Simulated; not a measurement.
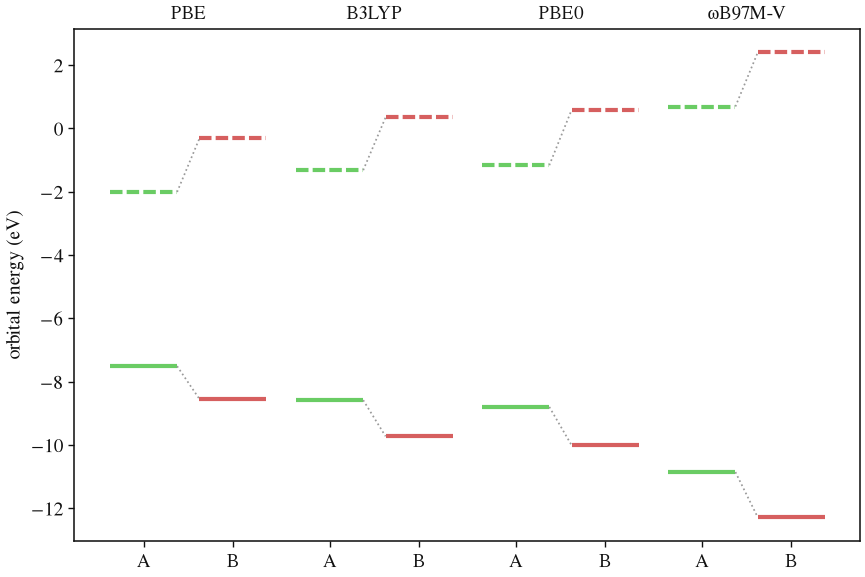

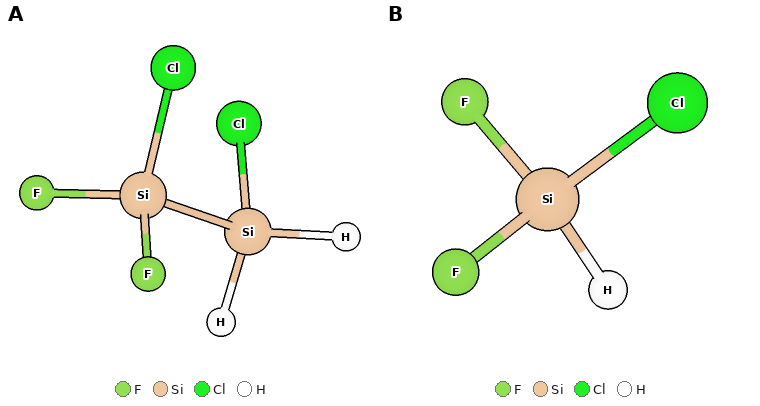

One change: A, Si₂H₂Cl₂F₂ (SMILES F[Si](F)(Cl)[SiH2]Cl), becomes B, SiHClF₂ (SMILES F[SiH](F)Cl). SiH₂Cl (bound through Si) on Si is replaced by H. HOMO (solid) and LUMO (dashed) computed in def2-TZVPP at PBE0-D4/def2-TZVP geometries, both minima by their frequencies, gas phase. Empty levels above zero depend strongly on the basis.

Question: What does the change do to HOMO and LUMO?

Answer: PBE: the HOMO falls by 1.04 eV, the LUMO rises by 1.69 eV, and the separation goes from 5.50 to 8.23 eV. B3LYP: the HOMO falls by 1.14 eV, the LUMO rises by 1.67 eV, and the separation goes from 7.26 to 10.07 eV. PBE0: the HOMO falls by 1.21 eV, the LUMO rises by 1.75 eV, and the separation goes from 7.63 to 10.60 eV. ωB97M-V: the HOMO falls by 1.43 eV, the LUMO rises by 1.71 eV, and the separation goes from 11.55 to 14.68 eV.

Question: Do the functionals agree on the effect?

Answer: They agree on the direction for both levels; the HOMO shift lies between −1.43 and −1.04 eV and the LUMO shift between 1.67 and 1.75 eV, while the separations themselves differ by up to 6.5 eV between functionals.

Caveats: one conformer of each flexible molecule.
